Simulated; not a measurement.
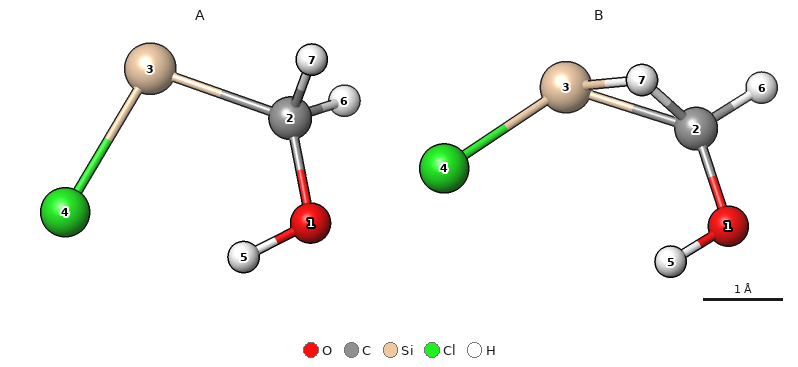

Two geometries of CH3ClOSi, drawn at one scale. One is the start of a relaxation, the other its converged end. The picture is a ball-and-stick view, seen at a tilt.

Level of theory: RKS PBE-D4/6-31G. (no spin polarisation; force threshold 0.02 eV/Å; at most 50 steps)

**Which one is relaxed?**

Structure A is the relaxed one. The run was meant to prepare an end point of a later path (hydrogen shift) calculation, from a guessed geometry; whether the relaxed structure still is that end point isn't judged here. The largest move after the best rigid fit is that of H7, 0.98 Å. Largest moves by element: H 0.98 Å, Cl 0.63 Å, Si 0.36 Å, O 0.28 Å, C 0.21 Å. Some distances before and after: Si3–H7 1.271 → 2.467 Å, Si3–Cl4 2.016 → 2.267 Å, C2–Si3 1.764 → 1.976 Å, O1–C2 1.388 → 1.438 Å. Bonds break: Si3–H7 (1.27 → 2.47 Å). Bond angles that change, for instance: Si3–C2–H7 45.8° → 101.9°, C2–Si3–Cl4 121.5° → 94.7°, Si3–C2–H6 122.0° → 106.8°. The energy falls by 4.259 eV in 11 accepted moves (12 points after the start). Largest force component: 10 eV/Å at the start, 0.0079 eV/Å at the end. The line search rejected the trial step at point 8 of the run, counted from 0.

Run time: the PBE-D4/6-31G relaxation behind this (7 atoms in its input) took 33 s of wall time on one thread of Arm Neoverse V1, with a peak memory of 0.14 GiB. The command was `dft run input.yaml --threads 1 --pin off --max-ram 2048MiB --backend cpu --events-out ev --progress --plain --runs-dir out`. The host was shared, and the program was a development build.
